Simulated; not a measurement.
System: Li₃Yb, space group Pm-3m, 8 atoms in the cell, a structure borrowed from another compound.

```yaml
crystal:
  lattice:
    - [3.75854, 3.75854, 0.00000]
    - [3.75854, -3.75854, 0.00000]
    - [0.00000, 0.00000, 3.75854]
  atoms:
    - { symbol: Li, position: [0.25000, 0.75000, 0.50000] }
    - { symbol: Li, position: [0.75000, 0.25000, 0.50000] }
    - { symbol: Li, position: [0.25000, 0.25000, 0.50000] }
    - { symbol: Li, position: [0.75000, 0.75000, 0.50000] }
    - { symbol: Li, position: [0.00000, 0.50000, 0.00000] }
    - { symbol: Li, position: [0.50000, 0.00000, 0.00000] }
    - { symbol: Yb, position: [0.00000, 0.00000, 0.00000] }
    - { symbol: Yb, position: [0.50000, 0.50000, 0.00000] }
```

DFT with PBE, PAW plane waves, spin-polarised, 5×5×6 k mesh, 420 eV cutoff, Fermi-Dirac smearing of 0.1 eV.

What does the calculation give for the electronic structure?

It is a metal. The density of states at the Fermi level is about 4.7 per eV and cell (mean within 0.25 eV), or 0.59 per atom. By projected weight, the states within 0.3 eV of the Fermi level are Yb (70 %) and Li (30 %). At the Fermi level spin up gives about 4 and spin down about 0.67 states per eV, a polarisation (up − down)/(up + down) of about 0.7. The two spin channels differ: the cell has a net moment of 2.4 μB, with spin up in the majority.

The structure was built from a prototype or by substitution, so it need not be a known phase. The cell is at 30 GPa in this functional. Spin-orbit coupling is left out, which matters for Yb.

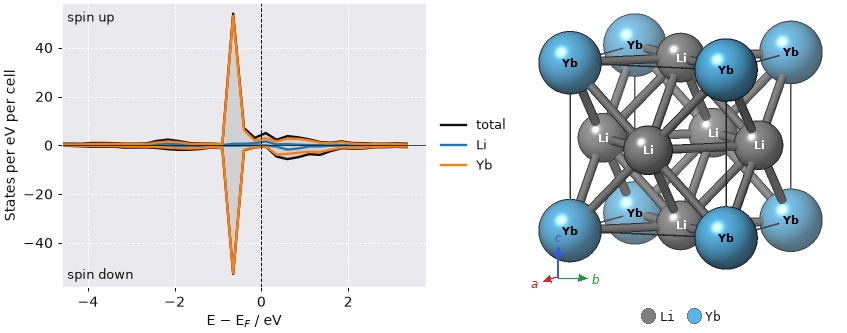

Density of states, beside the structure. Energies are counted from the Fermi level. The partial curves are projected on Löwdin-orthogonalised atomic shells. Spin-down states are drawn negative.

Time and hardware: the run behind this (8 atoms in its input) took 3.2 min (wall time) on one thread (processor not recorded). The program was a development build.
